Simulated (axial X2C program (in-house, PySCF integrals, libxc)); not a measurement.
**Relativistic diatomic calculation for ThN⁻**

ThN⁻, single determinant with Ω = 1 (not the lowest found). The distance is the PBE0 minimum at charge −1. Computed at this level: expectation values, HF and Kohn-Sham, two-component X2C with atomic mean-field Coulomb and Gaunt terms, Th dyall-cv3z, N dyall-av3z (cores contracted) (axial X2C program (in-house, PySCF integrals, libxc)).

Output:
```
two-component X2C + atomic mean field  PBE0
basis functions 284  fitting functions 1231  grid points 5078
iter        total energy     max residual
   1     -26534.291322254     3.83e-05
   2     -26534.291322255     1.31e-06
converged
one-electron -36389.17316314  Coulomb 10174.41747922  exact exchange -116.48677014  xc functional -357.00866361  nuclear repulsion 182.17576114  atomic mean-field constant -28.21596572
```

Expectation values by level of theory:

| quantity | PBE0 | HF | TPSSh | BP86 | PBE50 |
| --- | --- | --- | --- | --- | --- |
| effective field for an electron dipole moment (GV/cm) | 74.8 | 109 | 70.3 | 64.1 | 85.3 |
| field gradient at the first nucleus (a.u.) | −0.782 | 0.669 | −0.901 | −1.41 | −0.136 |
| field gradient at the second nucleus (a.u.) | −0.235 | −0.184 | −0.216 | −0.199 | −0.271 |
| A∥/gI, first nucleus (MHz) | −4070 | −2080 | −4040 | −4160 | −3900 |
| A∥/gI, second nucleus (MHz) | −4.09 | 48.4 | −4.50 | −9.71 | −0.262 |

Each column comes from one determinant with 2 or more unpaired spinors, which can mix states, in a basis with contracted cores. The levels disagree widely: A∥/gI at the second nucleus runs from −9.71 to 48.4 MHz and the field gradient at the first nucleus runs from −1.41 to 0.669 a.u. They may not all have settled in the same state, and these values aren't reliable properties of the molecule.

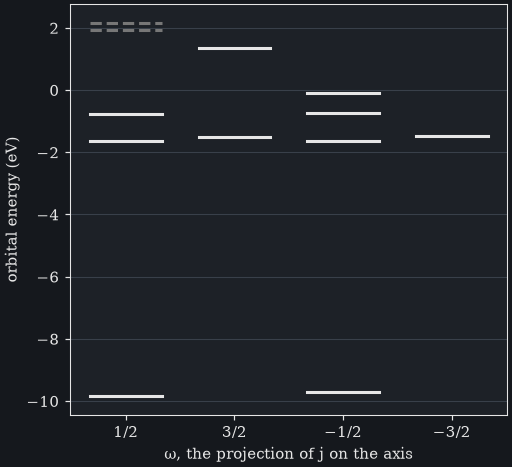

Orbital energies (PBE0) near the frontier at 1.83 Å, filled (solid) and empty (dashed). The highest filled spinor (3/2; 92 % Th d, 5 % Th f) lies at 1.34 eV, the lowest empty one (1/2; 65 % Th s, 23 % Th p) at 1.93 eV. A filled level above zero is held only by the finite basis .

The input:
```
{"zs": [90, 7], "q": -1, "bas": ["dyall-cv3z", "dyall-av3z"], "r0": 2.03, "levels": ["PBE0", "HF", "TPSSh", "BP86", "PBE50"], "nst": 2}
```

The line is the task of a batch: nuclear charges, charge, bases, the levels to run, a first guess of the distance and further settings. This report covers the levels named above. The log is that of the reference distance, started from orbitals converged before.

The run was one of a batch that the task file lists, launched with:
```bash
python <driver script> task.json out
```

Key numbers:

- outcome: converged; the levels of theory disagree widely; a filled level lies above zero
- hardware: 1 thread of Arm Neoverse V2, 24 GiB of memory available, shared host
- wall time: 11 s
- peak memory: 0.56 GiB

Notes:

The highest filled level (PBE0, up to 1.34 eV) lies above zero. That is common for anions, where the functional's self-interaction leaves the outer electrons unbound; only the finite basis holds them, so such levels depend on it.
